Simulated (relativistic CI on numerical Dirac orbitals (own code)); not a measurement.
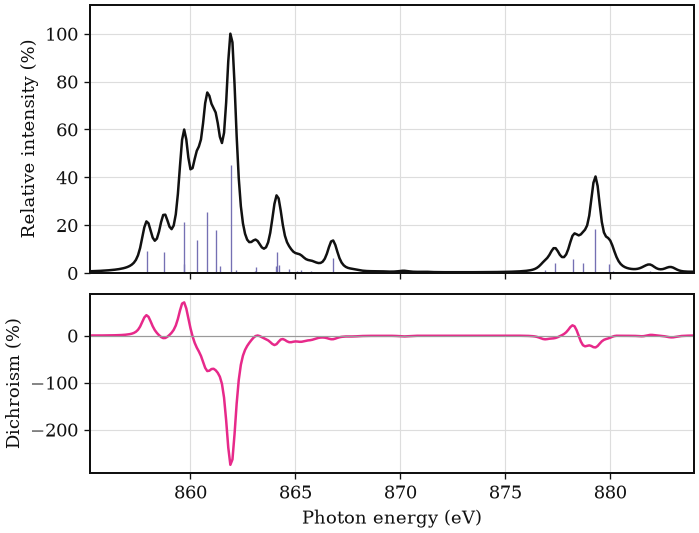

Computed core-level spectrum (absorption) of an ion of charge +4 in no crystal field (free ion). Sticks are the strongest transitions, on a scale of their own. Multiplet model: relativistic Dirac–Coulomb–Breit theory, one configuration a step, Slater integrals scaled by 1, 300 K, Voigt broadening (Lorentzian 0.4 eV, Gaussian 0.3 eV full widths), computed with a radial Dirac CI code. Dichroism is for the ground state at zero temperature, magnetised by an exchange field of 10 meV on Sz.

### Identify the element and the shell or line.

L₂,₃ X-ray absorption of Ni⁴⁺ (nickel, Z = 28), initial configuration [Ar] 3d⁶. The main maxima lie at 857.9 eV (22), 858.8 eV (24), 859.7 eV (60), 860.8 eV (75), 861.9 eV (100), 863.1 eV (14), 864.1 eV (32), 866.8 eV (14), 877.3 eV (10), 878.3 eV (17) and 879.3 eV (40), heights in % of the largest; the centroid is at 864.7 eV. The lower edge holds 0.81 of the intensity (branching ratio, edges parted at 872 eV, split at the minimum of the curve and uncertain by about 0.02), and the core spin-orbit splitting of the orbitals is 18.1 eV. The ground state has S = 2.00. The circular dichroism (Δm = −1 less Δm = +1) is largest at 861.9 eV, −275 % of the isotropic maximum; its integrals over the lower and upper edge are −0.225 and −0.027 of the sum over the three polarisations. The magnetised ground state has ⟨Lz⟩ = −2.00 and ⟨Sz⟩ = −2.00.

Caveat: free-ion energies, so absolute edge positions are off by a few eV from solids.
